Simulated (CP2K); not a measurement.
**UB3LYP/def2-TZVP run of CH4N (methyl amino radical)**

Aim: the vertical doublet–quartet gap of CH4N (methyl amino radical) at UB3LYP/def2-TZVP, from 2 runs. 

The calculation is run with CP2K 2026.2.

1 further run of the same task is left out (set aside as unsound or not needed).

### Step 1. The molecule

The species is CH4N (6 atoms), meant as a doublet with charge 0. SMILES: `C[NH]`. Geometry: relaxed at PBE0-D4/def2-TZVP.

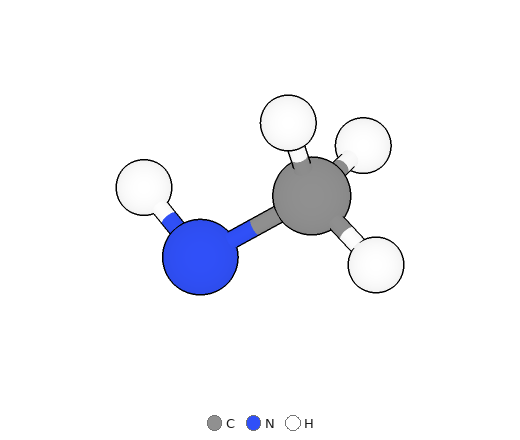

The structure, seen from a chosen angle (carbon grey, nitrogen blue, hydrogen white).

### Step 2. The energy at UB3LYP/def2-TZVP

File qs.inp:

```
&FORCE_EVAL
  METHOD QUICKSTEP
  &DFT
    BASIS_SET_FILE_NAME ./def2_tzvp.basis
    POTENTIAL_FILE_NAME POTENTIAL
    MULTIPLICITY 2
    UKS T
    &QS
      METHOD GAPW
      EPS_DEFAULT 1.0E-10
    &END QS
    &MGRID
      CUTOFF 280
      REL_CUTOFF 50
      NGRIDS 4
    &END MGRID
    &POISSON
      PERIODIC NONE
      POISSON_SOLVER MULTIPOLE
    &END POISSON
    &SCF
      SCF_GUESS ATOMIC
      EPS_SCF 1.0E-06
      MAX_SCF 50
      &OT
        MINIMIZER DIIS
        PRECONDITIONER FULL_SINGLE_INVERSE
      &END OT
      &OUTER_SCF
        EPS_SCF 1.0E-06
        MAX_SCF 8
      &END OUTER_SCF
    &END SCF
    &XC
      &XC_FUNCTIONAL
        &HYB_GGA_XC_B3LYP
        &END HYB_GGA_XC_B3LYP
      &END XC_FUNCTIONAL
      &HF
        FRACTION 0.2
        &SCREENING
          EPS_SCHWARZ 1.0E-10
        &END SCREENING
        &MEMORY
          MAX_MEMORY 1050
        &END MEMORY
      &END HF
    &END XC
    &PRINT
      &MOMENTS
        PERIODIC F
        REFERENCE COM
        MAX_MOMENT 1
      &END MOMENTS
      &MO_CUBES
        NLUMO 1
        NHOMO -1
        WRITE_CUBE F
      &END MO_CUBES
      &LOWDIN ON
      &END LOWDIN
      &HIRSHFELD OFF
      &END HIRSHFELD
    &END PRINT
  &END DFT
  &SUBSYS
    &CELL
      ABC 8.7 9.4 9.1
      PERIODIC NONE
    &END CELL
    &COORD
      C     -0.068100    -0.273300    -0.237300
      N     -0.284200     0.423100     0.992400
      H     -0.267300     0.373500    -1.106000
      H     -0.712900    -1.151300    -0.303700
      H      0.978900    -0.597100    -0.342200
      H      0.353600     1.225100     0.996700
    &END COORD
    &TOPOLOGY
      &CENTER_COORDINATES
      &END CENTER_COORDINATES
    &END TOPOLOGY
    &KIND C
      BASIS_SET def2-TZVP
      POTENTIAL ALL
      LEBEDEV_GRID 194
      RADIAL_GRID 100
    &END KIND
    &KIND N
      BASIS_SET def2-TZVP
      POTENTIAL ALL
      LEBEDEV_GRID 194
      RADIAL_GRID 100
    &END KIND
    &KIND H
      BASIS_SET def2-TZVP
      POTENTIAL ALL
      LEBEDEV_GRID 194
      RADIAL_GRID 100
    &END KIND
  &END SUBSYS
&END FORCE_EVAL

&GLOBAL
  PROJECT_NAME qs
  RUN_TYPE ENERGY
  PRINT_LEVEL MEDIUM
&END GLOBAL
```

Started as:

```
$ OMP_NUM_THREADS=1 cp2k.psmp -i qs.inp > qs.out 2>&1
```

The log of the run:

```text
CP2K| version string:                                       CP2K version 2026.2
[...]
 GLOBAL| Method name                                                        CP2K
[...]
 GLOBAL| Run type                                                         ENERGY
[...]
 DFT| Spin unrestricted (spin-polarized) Kohn-Sham calculation               UKS
 DFT| Multiplicity                                                             2
[...]
 DFT| Charge                                                                   0
[...]
 FUNCTIONAL| HYB_GGA_XC_B3LYP:
[...]
 QS| Method:                                                                GAPW
[...]
 QS| Density cutoff [a.u.]:                                                140.0
[...]
 QS| Relative density cutoff [a.u.]:                                        25.0
[...]
                             - Atoms:                                          6
[...]
                             - Spherical basis functions:                     86
[...]
 Number of electrons:                                                          9
[...]
     1 OT DIIS     0.80E-01    5.9     0.32419956       -84.7637645820 -8.48E+01
[...]
    39 OT DIIS     0.80E-01    2.3     0.00000098       -95.2342416105 -1.13E-10
  *** SCF run converged in    39 steps ***
[...]
  Overlap energy of the core charge distribution:               0.00000233433650
  Self energy of the core charge distribution:                -82.55421919771338
  Core Hamiltonian energy:                                    -12.61130337699706
  Hartree energy:                                              30.35667044739898
  Exchange-correlation energy:                                 -4.78373937434234
  Hartree-Fock Exchange energy:                                -2.63589656682816
[...]
                     Mulliken Population Analysis
 #  Atom  Element  Kind  Atomic population (alpha,beta) Net charge  Spin moment
       1     C        1         3.088568     3.150217    -0.238785    -0.061649
       2     N        2         4.141443     3.175045    -0.316488     0.966398
       3     H        3         0.470738     0.408586     0.120676     0.062153
       4     H        3         0.438905     0.439016     0.122079    -0.000111
       5     H        3         0.470541     0.410337     0.119122     0.060204
       6     H        3         0.389806     0.416799     0.193395    -0.026993
 # Total charge and spin        9.000000     8.000000     0.000000     1.000000
[...]
  Dipole moment [Debye]
    X=  0.1232583E+01 Y=  0.3099488E+00 Z= -0.1574133E+01  Total=      2.0231716
[...]
 HOMO - LUMO gap [eV] :    4.831394
 ENERGY| Total FORCE_EVAL ( QS ) energy [hartree]            -95.234241610481504
[...]
```

It took 5.3 min on 1 thread of Arm Neoverse V1, shared host; peak memory 0.61 GiB.

### Step 3. The quartet at the same level

File gas.inp:

```
&GLOBAL
  PROJECT_NAME gas
  RUN_TYPE ENERGY
  PRINT_LEVEL MEDIUM
&END GLOBAL

&FORCE_EVAL
  METHOD Quickstep
  &DFT
    BASIS_SET_FILE_NAME ./def2_tzvp.basis
    POTENTIAL_FILE_NAME POTENTIAL
    MULTIPLICITY 4
    LSD T
    &QS
      METHOD GAPW
      EPS_DEFAULT 1.0E-10
    &END QS
    &MGRID
      CUTOFF 280
      REL_CUTOFF 50
      NGRIDS 4
    &END MGRID
    &POISSON
      PERIODIC NONE
      POISSON_SOLVER MULTIPOLE
    &END POISSON
    &SCF
      SCF_GUESS ATOMIC
      EPS_SCF 1.0E-06
      MAX_SCF 50
      &OT
        MINIMIZER CG
        PRECONDITIONER FULL_ALL
      &END OT
      &OUTER_SCF
        EPS_SCF 1.0E-06
        MAX_SCF 5
      &END OUTER_SCF
    &END SCF
    &XC
      &XC_FUNCTIONAL
        &HYB_GGA_XC_B3LYP
        &END HYB_GGA_XC_B3LYP
      &END XC_FUNCTIONAL
      &HF
        FRACTION 0.2
        &SCREENING
          EPS_SCHWARZ 1.0E-10
        &END SCREENING
        &MEMORY
          MAX_MEMORY 1050
        &END MEMORY
      &END HF
    &END XC
    &PRINT
      &MOMENTS
        PERIODIC F
        REFERENCE COM
        MAX_MOMENT 1
      &END MOMENTS
      &MO_CUBES
        NLUMO 5
        NHOMO -1
        WRITE_CUBE F
      &END MO_CUBES
      &LOWDIN ON
      &END LOWDIN
      &HIRSHFELD OFF
      &END HIRSHFELD
      &MO_MOLDEN ON
        NDIGITS 8
        NLUMO 5
      &END MO_MOLDEN
    &END PRINT
  &END DFT
  &SUBSYS
    &CELL
      ABC 8.7 9.4 9.1
      PERIODIC NONE
    &END CELL
    &COORD
      SCALED T
      C    0.47688506   0.46700000   0.47992857
      N    0.45204598   0.54108511   0.61506044
      H    0.45398851   0.53580851   0.38446703
      H    0.40277011   0.37359574   0.47263187
      H    0.59722989   0.43255319   0.46840110
      H    0.52535632   0.62640426   0.61553297
    &END COORD
    &KIND C
      BASIS_SET def2-TZVP
      POTENTIAL ALL
      LEBEDEV_GRID 194
      RADIAL_GRID 100
    &END KIND
    &KIND N
      BASIS_SET def2-TZVP
      POTENTIAL ALL
      LEBEDEV_GRID 194
      RADIAL_GRID 100
    &END KIND
    &KIND H
      BASIS_SET def2-TZVP
      POTENTIAL ALL
      LEBEDEV_GRID 194
      RADIAL_GRID 100
    &END KIND
  &END SUBSYS
&END FORCE_EVAL
```

Started as:

```
$ OMP_NUM_THREADS=1 cp2k.psmp -i gas.inp -o gas.out
```

The log of the run:

```text
CP2K| version string:                                       CP2K version 2026.2
[...]
 GLOBAL| Method name                                                        CP2K
[...]
 GLOBAL| Run type                                                         ENERGY
[...]
 DFT| Spin unrestricted (spin-polarized) Kohn-Sham calculation               UKS
 DFT| Multiplicity                                                             4
[...]
 DFT| Charge                                                                   0
[...]
 FUNCTIONAL| HYB_GGA_XC_B3LYP:
[...]
 QS| Method:                                                                GAPW
[...]
 QS| Density cutoff [a.u.]:                                                140.0
[...]
 QS| Relative density cutoff [a.u.]:                                        25.0
[...]
                             - Atoms:                                          6
[...]
                             - Spherical basis functions:                     86
[...]
 Number of electrons:                                                         10
[...]
     1 OT CG       0.15E+00    5.9     0.15090075       -87.4360897009 -8.74E+01
[...]
     6 OT CG       0.46E+00    2.3     0.00000049       -94.9737811401 -4.68E-10
  *** SCF run converged in     6 steps ***
[...]
  Overlap energy of the core charge distribution:               0.00000233433451
  Self energy of the core charge distribution:                -82.55421919771338
  Core Hamiltonian energy:                                    -12.69540856645785
  Hartree energy:                                              30.56655326905136
  Exchange-correlation energy:                                 -4.68128194889449
  Hartree-Fock Exchange energy:                                -2.61175043365611
[...]
 WARNING : did not converge in ot_eigensolver
 number of iterations          299  exceeded maximum
 current gradient / target gradient   9.0828307845792100E-004  /    1.0000000000000001E-005
[...]
 WARNING : did not converge in ot_eigensolver
 number of iterations          299  exceeded maximum
 current gradient / target gradient   9.9982254258831546E-004  /    1.0000000000000001E-005
[...]
                     Mulliken Population Analysis
 #  Atom  Element  Kind  Atomic population (alpha,beta) Net charge  Spin moment
       1     C        1         2.861526     3.081436     0.057037    -0.219910
       2     N        2         3.913027     2.585089     0.501884     1.327938
       3     H        3         0.701180     0.340178    -0.041359     0.361002
       4     H        3         0.557282     0.381803     0.060915     0.175479
       5     H        3         0.706606     0.339324    -0.045930     0.367283
       6     H        3         1.260378     0.272170    -0.532549     0.988208
 # Total charge and spin       10.000000     7.000000     0.000000     3.000000
[...]
  Dipole moment [Debye]
    X= -0.1731103E+01 Y= -0.2861918E+01 Z= -0.9001899E+00  Total=      3.4637605
[...]
 HOMO - LUMO gap [eV] :    5.495235
 ENERGY| Total FORCE_EVAL ( QS ) energy [hartree]            -94.973781140075502
[...]
```

Run time: 3.7 min. Hardware: 1 thread of Arm Neoverse V1, shared host; peak memory 0.6 GiB.

### Step 4. Outcome

Level: UB3LYP/def2-TZVP.

```
                                        quantity         value
                           doublet: total energy  -95.23424 Eh
                          doublet: dipole moment        2.02 D
     doublet: HOMO energy (highest over α and β)      -7.44 eV
      doublet: LUMO energy (lowest over α and β)      -2.61 eV
                                   doublet: ⟨S²⟩         0.754
                           quartet: total energy  -94.97378 Eh
                          quartet: dipole moment        3.46 D
     quartet: HOMO energy (highest over α and β)      -1.28 eV
                                   quartet: ⟨S²⟩         3.757
vertical energy of the quartet above the doublet      7.087 eV
```

**Reading.** At this shape the quartet lies 7.09 eV (684 kJ/mol) above the doublet.
